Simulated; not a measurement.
**How many bands does the GW gap of WSe2 (2H monolayer) need?**

Aim: see how the G0W0 gap of WSe2 (2H monolayer) on PBE moves with empty bands and screening cutoff, and what each rung costs.

Calculated with an electronic-structure code; G0W0 on PBE, plane waves, PAW.

## 1. The structure

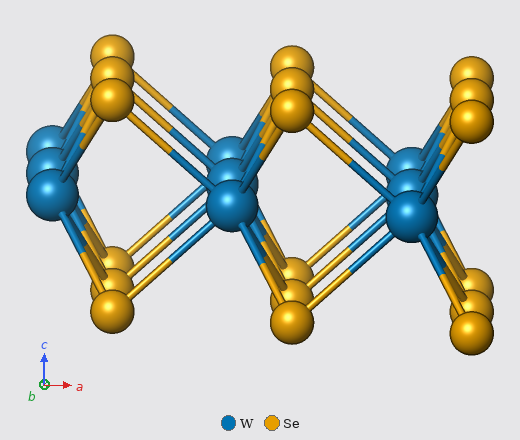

Start, viewed nearly edge on; tungsten blue, selenium orange. 3×3×1 cells are drawn.

The cell holds 3 atoms: 1 W and 2 Se. Cell: a = 3.285 Å, b = 3.285 Å, c = 29.900 Å, α = 90.0°, β = 90.0°, γ = 120.0°. Vacuum lies along c.

The structure was relaxed with PBE-D3(BJ). The runs that relaxed it are not among those shown. Spin-orbit coupling is left out unless a step names it. The default PAW set here is soft_1. Its files were made with PBE. The Coulomb interaction is cut off across the vacuum.

## 2. 224 empty bands, screening to 50 eV

Now the one-shot GW correction: screening in the RPA, then the self-energy of the levels asked for.

The input, input.yaml:

```yaml
crystal:
  lattice:
    - [3.2850216984, 0.0, 0.0]
    - [-1.6425108492, 2.8449122428, 0.0]
    - [0.0, 0.0, 29.9]
  atoms:
    - { symbol: W, position: [0.3333333333, 0.6666666667, 0.5] }
    - { symbol: Se, position: [0.6666666667, 0.3333333333, 0.5563468722] }
    - { symbol: Se, position: [0.6666666667, 0.3333333333, 0.4436531278] }
  periodic: [true, true, false]
kpoints:
  mp_grid: { grid: [9, 9, 1] }
hamiltonian:
  xc: pbe
  pseudopotentials: { kind: paw, paw: { folder: "./paw" } }
scf:
  occupations: { method: fixed }
gw:
  n_empty_bands: 224
  ecut_chi: 50
  qp_bands: [v2, c2]
  qp_kpoints: band_edges
  screening: { model: contour_deformation }
```

On the command line:

```sh
$ dft run input.yaml --threads 3 --pin off --max-ram 92160MiB --backend cuda --events-out ev --progress --plain --runs-dir out --devices 1 --max-vram 13GiB
```

Numbers of over 12 decimals in the logs are rounded to 6 here.

What it wrote:

```text
GPUs: using 1 of 1 available (devices: 1).
Engine: dft, x86_64-unknown-linux-gnu
Pseudopotentials: kind: paw
Pseudopotential: W, paw, valence charge 14, recommended cutoff 420 eV (normal), <dir>
Pseudopotential: Se, paw, valence charge 16, recommended cutoff 420 eV (normal), <dir>
Functional definition: PBE
  parameter kappa = 0.804
  parameter beta = 0.066725
  exchange = pbe_x(kappa = kappa, mu = beta*pi^2/3)
  correlation = pbe_c(beta = beta)
device memory: the entry about to start is reckoned to put 1.7 GiB on a device that reports 45.5 GiB free (of which the cap on the GPU budget leaves the run 13.0 GiB)
GPU FFT provider: cuFFT
GPU libraries: cuBLAS 13.8.2, cuFFT 12.4.0, cuSOLVER 12.3.4
Crystal: 3 atoms, lattice volume = 279.433 Å³
Basis set: ecut = 420 eV, 5559 PW (Γ)
Bands: 28, of which v1, the nominal top of the filled ones, is band 23 counted from 1 (22 counted from 0)
Symmetry: 12 space group operations
Space group: P-6m2 (ITA 187), of the structure as read, at distance tolerance 6.5e-5 Å
k-points: 12 of 81 (time reversal used)
Non-local potential: W, projectors of the file, l = 0: 3, l = 1: 2, l = 2: 2, l = 3: 1
Non-local potential: Se, projectors of the file, l = 0: 2, l = 1: 2, l = 2: 3, l = 3: 1
PAW form: soft (Blöchl's): semilocal exchange-correlation on the pseudo side does not see the compensation charge
PAW one-centre angular grid: W, 590 points (default); XC on 64 Gauss nodes
PAW one-centre angular grid: Se, 590 points (default); XC on 64 Gauss nodes
Initial density: superposition of atomic densities (neutral atoms: chi_scale 0, normalization atom)
Initial wavefunctions: pseudopotential atomic-orbital guess
GPU buffer pool allocated for 115200 grid points (all kernels)
GPU transforms: local potential and band sums: pruned to the plane-wave sphere, on 24×24×200
Functional: x = pbe(κ = 0.804, μ = 0.219515), c = pbe(β = 0.066725)
iter 1 solved again at ethr=2.37e-3 eV; its pass at ethr=3.10e-3 eV (dr2=1.09e0 eV) is discarded
SCF iter   1: F=—  HF=-21326.066877 eV  |F-HF|=—  |Δ(HF+E_count)|=         —  Δρ=1.59e-2  dr2=1.09e0  ethr=2.37e-3  ⟨swp⟩=1.9  Hψ=2086  notcnv=0  defer=30
preconditioner: auto → Resta (q_TF=auto, 2.020 Å⁻¹)  ε∞=2.1  [insulator: Δε(μ)=1.597 eV  Ē_g=9.051 eV  n_scr=18 (ndim 8)  ℏωp=9.4 eV  f_vac=0.757  ε∞_Penn≈2.1  vacuum switching on, ρ_ref=5.9e-3 e/Å³]
SCF iter   2: F=—  HF=-21325.800420 eV  |F-HF|=—  |Δ(HF+E_count)|=   2.66e-1  Δρ=8.37e-3  dr2=1.71e-1  ethr=2.37e-3  ⟨swp⟩=3.1  Hψ=572  notcnv=0  defer=31
SCF iter   3: F=—  HF=-21325.802848 eV  |F-HF|=—  |Δ(HF+E_count)|=   2.43e-3  Δρ=5.24e-3  dr2=2.70e-1  ethr=3.71e-4  ⟨swp⟩=4.2  Hψ=750  notcnv=0  defer=35
SCF iter   4: F=—  HF=-21325.765542 eV  |F-HF|=—  |Δ(HF+E_count)|=   3.73e-2  Δρ=1.71e-3  dr2=8.69e-3  ethr=3.71e-4  ⟨swp⟩=3.2  Hψ=482  notcnv=0  defer=36
SCF iter   5: F=—  HF=-21325.765315 eV  |F-HF|=—  |Δ(HF+E_count)|=   2.27e-4  Δρ=3.47e-4  dr2=3.63e-4  ethr=1.89e-5  ⟨swp⟩=4.2  Hψ=764  notcnv=0  defer=36
SCF iter   6: F=—  HF=-21325.765395 eV  |F-HF|=—  |Δ(HF+E_count)|=   7.99e-5  Δρ=1.27e-4  dr2=3.34e-5  ethr=7.88e-7  ⟨swp⟩=3.3  Hψ=701  notcnv=0  defer=36
SCF iter   7: F=—  HF=-21325.765404 eV  |F-HF|=—  |Δ(HF+E_count)|=   8.68e-6  Δρ=2.09e-5  dr2=1.16e-6  ethr=7.27e-8  ⟨swp⟩=3.8  Hψ=706  notcnv=0  defer=35
SCF iter   8: F=—  HF=-21325.765404 eV  |F-HF|=—  |Δ(HF+E_count)|=   2.44e-8  Δρ=8.78e-6  dr2=2.18e-7  ethr=2.53e-9  ⟨swp⟩=3.2  Hψ=708  notcnv=0  defer=35
SCF iter   9: F=-21325.765404 eV  HF=-21325.765404 eV  |F-HF|=2.01e-9  |Δ(HF+E_count)|=   1.80e-9  Δρ=1.44e-6  dr2=6.24e-9  ethr=2.17e-10  ⟨swp⟩=17.4  Hψ=2035  notcnv=0
SCF 1 converged in 9 iterations: F = -21325.765404 eV  dr2 = 6.24e-9
  greatest PAW one-centre occupation: 1.000 electrons in one spin orbital (limit 2), on the Se atom at site 2 (counted from 0), in its partial waves of l = 2
device memory: the entry about to start is reckoned to put 1.8 GiB (of the 2.0 GiB reckoned in all, the device holds 0.1 GiB already) on a device that reports 45.0 GiB free (of which the cap on the GPU budget leaves the run 12.9 GiB)
NSCF: frozen V_eff on 12 k-points, pencils in batches of 32, up to order 112
the band table was solved once the SCF had ended and its energy, with any forces and stress, was formed, with the checks that follow a solve (2216 applications of the Hamiltonian). They found nothing against the state; the energy, forces and stress were not computed again (output.eigenvalues in the input reference)
device memory: the entry about to start is reckoned to put 5.2 GiB on a device that reports 45.8 GiB free (of which the cap on the GPU budget leaves the run 13.0 GiB)
NSCF: frozen V_eff on 12 k-points
G₀W₀ screening: q 1/12
[... further progress lines ...]
device memory: the entry about to start is reckoned to put 0.9 GiB on a device that reports 51.3 GiB free (of which the cap on the GPU budget leaves the run 13.0 GiB)
NSCF: frozen V_eff on 1 k-points
SCF converged after 9 iterations
Free energy (F): -21325.765404 eV
Harris-Foulkes:  -21325.765404 eV  (|F-HF|=2.01e-9)
Internal energy: -21325.765404 eV  (E = F + TS)
E sigma→0 (E₀):  -21325.765404 eV
Fermi energy:    -5.055875 eV
--- Per-component energies (eV) ---
  E_band       = -1655.634612
  E_kinetic    = 644.211147
  E_local      = -123780.006914  (includes V_loc(G=0)·N_el)
  E_nonlocal   = -733.822251
  E_hartree    = 61582.374667
  E_xc         = -438.533283
  E_vxc        = -413.024112  (∫ρ·V_xc dr)
  E_paw        = -12837.526415  (= ΣΔE_a)
  E_vpaw       = -537.730023  (= ΣTr[D̂ρ^β])
  E_aug_tail   = -0.000616  (compensation charges beyond the density's cutoff)
  E_ewald      = 54237.538260
  E_smearing   = -0.000000  (= −TS)
  E_closure    = 0.000000  (closes the sum)
  Σ components = -21325.765404   (vs F -21325.765404, Δ=0.00e0)
--- Band table (eV; the first three rows and the last of 12) ---
  k-point 0: bands = [... 19 lower, -7.3215, -6.2228, -6.2228, -5.4843, -2.0637, -2.0637, -1.9124, -1.9124, ... 1 higher]
  k-point 1: bands = [... 19 lower, -7.1741, -6.5255, -6.2386, -5.5372, -2.6020, -2.4144, -2.1411, -1.7614, ... 1 higher]
  k-point 2: bands = [... 19 lower, -7.1353, -6.7152, -6.6419, -5.8977, -3.1509, -2.5528, -2.3831, -1.2079, ... 1 higher]
  k-point 11: bands = [... 19 lower, -8.8011, -8.3904, -7.4617, -5.0559, -3.3812, -2.2804, -1.5280, -0.0528, ... 1 higher]
--- G₀W₀: contour deformation, 6 samples at zero and on the imaginary axis and 2 off it, 81 q-points, 224 empty bands' worth ---
  eigenvalues of the whole cell's RPA ε∞ on this k-mesh (on a slab, of 1 + 4πα/V) = 1.1810, 4.0290, 4.0290; static W/v taken at q = 0 is 0.461945
  bands read: the sum over 247 bands ends inside a degenerate multiplet in 1 slot, whose members it reads at an even weight; the widest, k=0: bands 247 to 248 (counted from 1) at 1/2 each
  gw.qp_kpoints: band_edges: 12 of 12 stored k-points solved, in 1 pass; an edge of the gap read off the rows below is read off those points alone
    ik  band        ε_KS         Σx   Σc(E_QP)       V_xc       Z   E_QP_lin       E_QP  E_QP is
     0    22     -6.2228   -19.9963     1.4848   -18.4899  0.7403    -6.2445    -6.2445  root
     0    23     -5.4843   -18.0595     1.0303   -16.9347  0.7359    -5.5790    -5.5788  root
     0    24     -2.0637   -13.8385    -3.5461   -18.1791  0.7386    -1.2479    -1.2691  root
     0    25     -2.0637   -13.8385    -3.5461   -18.1791  0.7386    -1.2479    -1.2691  root
     1    22     -6.2386   -18.5505     1.8218   -16.5412  0.7445    -6.4269    -6.4261  root
     1    23     -5.5372   -18.4003     1.0683   -17.2596  0.7348    -5.6097    -5.6095  root
     1    24     -2.6020   -12.8755    -3.3653   -16.9284  0.7396    -1.8986    -1.9145  root
     1    25     -2.4144   -13.6939    -3.5664   -18.0456  0.7460    -1.6104    -1.6292  root
     2    22     -6.6419   -17.5782     2.2260   -15.0255  0.7393    -6.9717    -6.9685  root
     2    23     -5.8977   -18.7860     1.2541   -17.4770  0.7297    -5.9526    -5.9525  root
     2    24     -3.1509   -12.6937    -3.3166   -16.6467  0.7440    -2.5030    -2.5146  root
     2    25     -2.5528   -14.4141    -3.4388   -18.5963  0.7308    -1.7899    -1.8093  root
     3    22     -6.3165   -18.2973     1.4620   -16.7286  0.7248    -6.4235    -6.4232  root
     3    23     -6.2207   -18.9718     1.9019   -16.9276  0.7387    -6.3634    -6.3629  root
     3    24     -2.9280   -13.5126    -3.6003   -17.7909  0.7351    -2.2356    -2.2500  root
     3    25     -2.7289   -15.3281    -3.6755   -19.7787  0.7275    -1.9336    -1.9538  root
     4    22     -6.1518   -17.7099     1.5116   -16.0116  0.7346    -6.3394    -6.3384  root
     4    23     -5.9563   -18.4115     1.8933   -16.3411  0.7460    -6.1342    -6.1334  root
     4    24     -2.6115   -16.3667    -4.0308   -21.2146  0.7193    -1.7700    -1.7944  root
     4    25     -2.3973   -14.5486    -4.0467   -19.3211  0.7196    -1.6499    -1.6714  root
     5    22     -6.1981   -18.1332     2.0065   -15.8756  0.7462    -6.4508    -6.4492  root
     5    23     -5.7273   -18.8829     1.1772   -17.6608  0.7315    -5.7722    -5.7721  root
     5    24     -3.1051   -12.6950    -3.2462   -16.5856  0.7448    -2.4487    -2.4608  root
     5    25     -2.6168   -13.7423    -3.6622   -18.1917  0.7486    -1.8115    -1.8296  root
[...]
10    22     -7.2466   -18.9334     2.5302   -16.1382  0.7206    -7.5141    -7.5116  root
    10    23     -5.3836   -18.3327     0.8596   -17.4344  0.7368    -5.4223    -5.4223  root
    10    24     -2.9790   -15.5232    -3.5026   -19.7720  0.7300    -2.2158    -2.2328  root
    10    25     -2.0605   -12.8423    -3.8622   -17.4313  0.7388    -1.3159    -1.3336  root
    11    22     -7.4617   -19.4271     2.6135   -16.5797  0.7114    -7.6977    -7.6956  root
    11    23     -5.0559   -18.3833     0.5681   -17.8074  0.7387    -5.0637    -5.0637  root
    11    24     -3.3812   -15.6656    -3.2962   -19.7198  0.7360    -2.6081    -2.6231  root
    11    25     -2.2804   -12.5539    -3.7884   -17.0473  0.7424    -1.5598    -1.5755  root
```

It took 52 s on 1 × NVIDIA H100 80GB HBM3 (shared by 6 runs) with 3 threads of AMD EPYC 7R13 (Zen 3), shared host; peak memory 1.5 GiB; 68 s of CPU time.

Reading the cycles: dr2 is the Hartree energy of the density residual (eV), the measure of convergence; HF is the Harris–Foulkes estimate of the energy, which meets the free energy F at convergence.

This step gave:

| Item | Value |
| --- | --- |
| bands summed | 247 |
| plane waves in the screening matrix | 197 |
| q-points in the mesh | 81 |
| G0W0 gap on the mesh | 2.380 eV |
| k of the valence top | 0.3333, 0.3333, 0 |
| k of the conduction bottom | 0.1111, 0.2222, 0 |
| starting gap on the mesh | 1.675 eV |
| Z at the valence top | 0.7387 |
| Z at the conduction bottom | 0.7443 |
| least direct G0W0 gap on the computed points | 2.441 eV |

The gap on the mesh goes from 1.67 eV to 2.38 eV, a correction of +0.71 eV, though a band edge has moved to another state.

## 3. 541 empty bands, screening to 90 eV

Another rung: the empty bands reach about as high as the screening cutoff, so the two stay in balance.

input.yaml, as its differences from that of step 2:

```diff
@@ -17,5 +17,6 @@
   occupations: { method: fixed }
+  convergence: { dr2_threshold: 1.0e-10 }
 gw:
-  n_empty_bands: 224
-  ecut_chi: 50
+  n_empty_bands: 541
+  ecut_chi: 90.0
   qp_bands: [v2, c2]
```

What it wrote:

```text
GPUs: using 1 of 1 available (devices: 1).
[...]
GPU FFT provider: cuFFT
GPU libraries: cuBLAS 13.8.2, cuFFT 12.4.0, cuSOLVER 12.3.4
Crystal: 3 atoms, lattice volume = 279.433 Å³
Basis set: ecut = 420 eV, 5559 PW (Γ)
Bands: 28, of which v1, the nominal top of the filled ones, is band 23 counted from 1 (22 counted from 0)
[... 1 set-up line as in the run before ...]
[...]
k-points: 12 of 81 (time reversal used)
[...]
GPU buffer pool allocated for 115200 grid points (all kernels)
[...]
SCF iter  11: F=-21325.765404 eV  HF=-21325.765404 eV  |F-HF|=7.64e-11  |Δ(HF+E_count)|=  1.78e-10  Δρ=7.36e-8  dr2=1.81e-11  ethr=1.00e-12  ⟨swp⟩=17.6  Hψ=2024  notcnv=0
SCF 1 converged in 11 iterations: F = -21325.765404 eV  dr2 = 1.81e-11
[...]
NSCF: frozen V_eff on 12 k-points, pencils in batches of 32, up to order 112
[...]
NSCF: frozen V_eff on 12 k-points
G₀W₀ screening: q 1/12
[... further progress lines ...]
[...]
SCF converged after 11 iterations
Free energy (F): -21325.765404 eV
[...]
Internal energy: -21325.765404 eV  (E = F + TS)
E sigma→0 (E₀):  -21325.765404 eV
Fermi energy:    -5.055809 eV
[...]
--- Band table (eV; the first three rows and the last of 12) ---
  k-point 0: bands = [... 19 lower, -7.3215, -6.2228, -6.2228, -5.4842, -2.0636, -2.0636, -1.9124, -1.9124, ... 1 higher]
  k-point 1: bands = [... 19 lower, -7.1741, -6.5254, -6.2385, -5.5371, -2.6020, -2.4144, -2.1410, -1.7613, ... 1 higher]
  k-point 2: bands = [... 19 lower, -7.1352, -6.7151, -6.6418, -5.8976, -3.1509, -2.5527, -2.3831, -1.2078, ... 1 higher]
  k-point 11: bands = [... 19 lower, -8.8011, -8.3903, -7.4617, -5.0558, -3.3811, -2.2803, -1.5280, -0.0527, ... 1 higher]
[...]
0    22     -6.2228   -19.9963     1.1656   -18.4899  0.7357    -6.5664    -6.5636  root
     0    23     -5.4842   -18.0595     0.7761   -16.9347  0.7310    -5.8358    -5.8330  root
     0    24     -2.0636   -13.8385    -3.8422   -18.1791  0.7338    -1.5576    -1.5652  root
     0    25     -2.0636   -13.8385    -3.8422   -18.1791  0.7338    -1.5576    -1.5652  root
     1    22     -6.2385   -18.5505     1.5188   -16.5412  0.7405    -6.7354    -6.7289  root
     1    23     -5.5371   -18.4003     0.8072   -17.2596  0.7299    -5.8733    -5.8707  root
     1    24     -2.6020   -12.8755    -3.6359   -16.9284  0.7347    -2.1798    -2.1850  root
     1    25     -2.4144   -13.6939    -3.8379   -18.0456  0.7416    -1.8934    -1.9007  root
[...]
11    22     -7.4617   -19.4271     2.3265   -16.5797  0.7089    -7.9942    -7.9826  root
    11    23     -5.0558   -18.3833     0.2950   -17.8074  0.7340    -5.3382    -5.3368  root
    11    24     -3.3811   -15.6656    -3.5816   -19.7198  0.7297    -2.9032    -2.9085  root
    11    25     -2.2803   -12.5540    -4.0104   -17.0473  0.7387    -1.7906    -1.7974  root
```

Elapsed: 85 s, on 1 × NVIDIA H100 80GB HBM3 (shared by 6 runs) with 3 threads; peak memory 2.5 GiB; 1.9 min of CPU time.

Numbers from this step:

* bands summed: 564
* plane waves in the screening matrix: 581
* q-points in the mesh: 81
* G0W0 gap on the mesh: 2.409 eV
* k of the valence top: 0.3333, 0.3333, 0
* k of the conduction bottom: 0.1111, 0.2222, 0
* starting gap on the mesh: 1.675 eV
* Z at the valence top: 0.7340
* Z at the conduction bottom: 0.7396
* least direct G0W0 gap on the computed points: 2.428 eV

Against the run with 9×9×1 mesh, 224 empty bands, screening to 50 eV, the gap moves by +0.03 eV.

## 4. Convergence and cost

Times are wall times on 1 × NVIDIA H100 80GB HBM3 (shared by 6 runs) with 3 threads of AMD EPYC 7R13 (Zen 3), shared host, good to a factor of about two.

| mesh | files | frequency | bands summed | cutoff (eV) | start (eV) | G0W0 (eV) | time | host memory (GiB) |
| --- | --- | --- | --- | --- | --- | --- | --- | --- |
| 9×9×1 | default PAW | contour deformation | 247 | 50 | 1.675 | 2.380 | 52 s | 1.5 |
| 9×9×1 | default PAW | contour deformation | 564 | 90 | 1.675 | 2.409 | 85 s | 2.5 |

The parts of the quasiparticle energy at the two band edges (eV; QP = start + Σx + Σc − Vxc):

```csv
run,edge,start,Σx,Σc,Vxc,Z,QP
247 bands,valence top,-5.06,-18.38,0.57,-17.81,0.74,-5.06
247 bands,conduction bottom,-3.33,-13.13,-3.24,-17.02,0.74,-2.68
564 bands,valence top,-5.06,-18.38,0.29,-17.81,0.73,-5.34
564 bands,conduction bottom,-3.33,-13.13,-3.49,-17.02,0.74,-2.93
```

 Where G0W0 reorders the edges (247 bands and 564 bands), the two states listed lie further apart at the start than the starting gap.

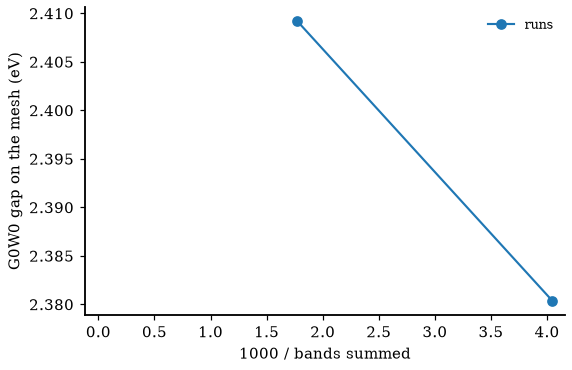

The gap against one over the number of bands.

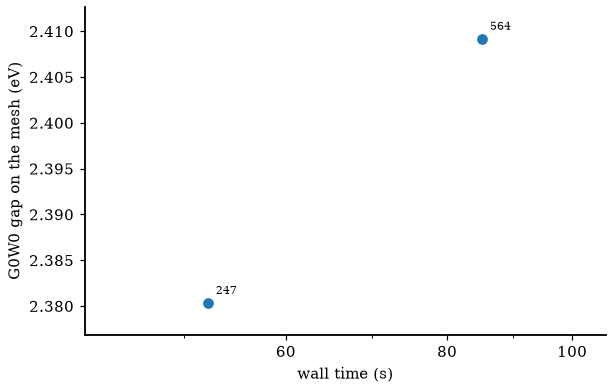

Result against wall time.

## 5. Outcome

| Property | Result |
| --- | --- |
| 247 bands, 50 eV | 2.380 eV |
| 564 bands, 90 eV | 2.409 eV |
| mesh and start | 9×9×1, PBE |

**Reading.** From 247 to 564 bands the gap moves by +0.03 eV. Σc changes by −0.27 eV at the valence top and −0.24 eV at the conduction bottom, so the levels themselves move more than the gap between them. The states at the edges change along the series or lie close to crossing, so no limit is drawn from it. The mesh in the plane is coarse for a sheet; gap and any exciton binding can still move on denser ones. The many-body steps are scalar-relativistic: spin-orbit coupling is not in them.

[Paths, hosts, dates, memory and timing lines, banners, echoed tables and standing remarks are left out of the program output.]

[Logs are printed without paths, hosts, clocks, repeated set-up lines and the standing remarks that a program may print on its own settings, such as how far it seeks lower states.]

[Runs of the session that timed out or met a known fault of the program may be left out.]

[Cells called generated may have been cut or substituted from an entry of the Crystallography Open Database or the Materials Project.]

[Hosts, paths, dates, database ids (printed as entryN), source tags and the programs' standing remarks are cut or masked in the printed files.]
